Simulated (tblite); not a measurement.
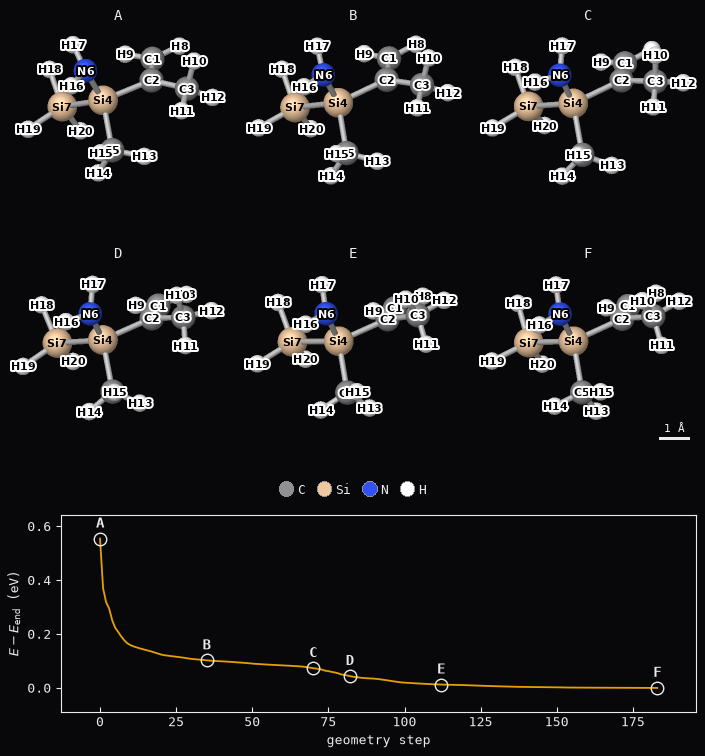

Frames of a relaxation of C₄H₁₃NSi₂, marked on the history of the run. The picture is a ball-and-stick view, seen from a free direction.

These are results of GFN2-xTB geometry optimisation, gas phase (tblite), not measurements. 

What happens along the run?

Answer. The largest move after the best rigid fit is that of H12, 1.26 Å. By element the largest moves are H 1.26 Å, C 0.43 Å, N 0.25 Å, Si 0.15 Å. Among the contacts that change: Si4–Si7 2.219 → 2.322 Å, C2–Si4 1.858 → 1.904 Å, Si4–C5 1.865 → 1.909 Å, N6–H16 1.046 → 1.008 Å. Among the angles between lasting bonds that change: H16–N6–H17 116.3° → 109.4°, C1–C2–Si4 116.8° → 121.8°, H18–Si7–H19 109.9° → 104.9°. Among other motions, groups turn about Si4–C5 by about 60°, C2–C3 by about 50°, C2–Si4 by about 25°. After 183 geometry steps the energy has fallen by 0.554 eV. The run took 2.5 s on 1 thread of Arm Neoverse N1, on a shared host. From step 0 to 35: H17 moves most (0.37 Å), energy −0.452 eV. From step 35 to 70: H12 moves most (0.38 Å), energy −0.029 eV. From step 70 to 82: H12 moves most (0.37 Å), energy −0.029 eV. From step 82 to 112: H12 moves most (0.38 Å), energy −0.032 eV. From step 112 to 183: H14 moves most (0.37 Å), energy −0.012 eV.

```json
{"step": "0", "E − E(0), eV": "0.0000"}
{"step": "1", "E − E(0), eV": "-0.1843"}
{"step": "2", "E − E(0), eV": "-0.2363"}
{"step": "3", "E − E(0), eV": "-0.2596"}
{"step": "4", "E − E(0), eV": "-0.3032"}
{"step": "5", "E − E(0), eV": "-0.3314"}
{"step": "6", "E − E(0), eV": "-0.3471"}
{"step": "7", "E − E(0), eV": "-0.3637"}
{"step": "8", "E − E(0), eV": "-0.3780"}
{"step": "9", "E − E(0), eV": "-0.3887"}
{"step": "10", "E − E(0), eV": "-0.3953"}
{"step": "19", "E − E(0), eV": "-0.4265"}
{"step": "28", "E − E(0), eV": "-0.4430"}
{"step": "37", "E − E(0), eV": "-0.4537"}
{"step": "46", "E − E(0), eV": "-0.4599"}
{"step": "56", "E − E(0), eV": "-0.4681"}
{"step": "65", "E − E(0), eV": "-0.4736"}
{"step": "74", "E − E(0), eV": "-0.4904"}
{"step": "83", "E − E(0), eV": "-0.5123"}
{"step": "92", "E − E(0), eV": "-0.5222"}
{"step": "101", "E − E(0), eV": "-0.5354"}
{"step": "110", "E − E(0), eV": "-0.5408"}
{"step": "119", "E − E(0), eV": "-0.5435"}
{"step": "128", "E − E(0), eV": "-0.5472"}
{"step": "137", "E − E(0), eV": "-0.5501"}
{"step": "147", "E − E(0), eV": "-0.5515"}
{"step": "156", "E − E(0), eV": "-0.5530"}
{"step": "165", "E − E(0), eV": "-0.5535"}
{"step": "174", "E − E(0), eV": "-0.5539"}
{"step": "183", "E − E(0), eV": "-0.5542"}
```
